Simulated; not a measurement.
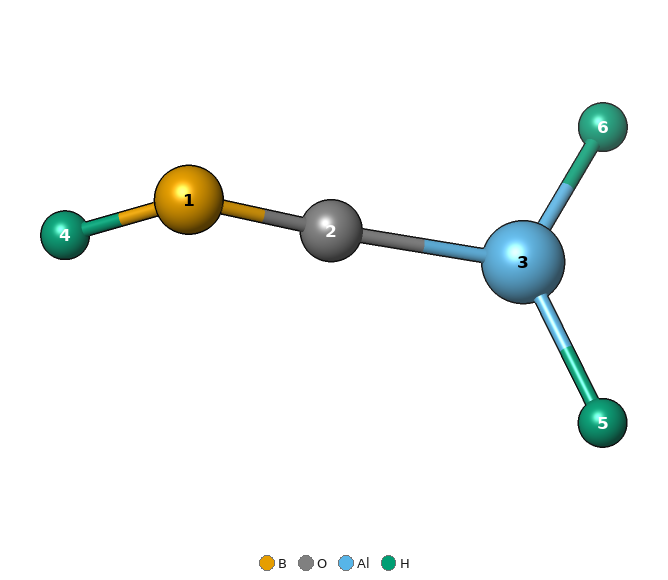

Numbered structure. The species is neutral and a spin doublet. The computed structure is the end point of a PBE0-D4/def2-TZVP optimisation. No frequency run is at hand to confirm it as a minimum.

Which atoms are bonded, and how long are the bonds?

```
  bond  length (Å)
 B1–O2       1.309
 B1–H4       1.208
O2–Al3       1.699
Al3–H5       1.574
Al3–H6       1.574
```

Cost: the PBE0-D4/def2-TZVP run behind this (6 atoms in its input) needed 27 s of wall time on 2 threads of Arm Neoverse V1. The host was shared, and the program was a development build.
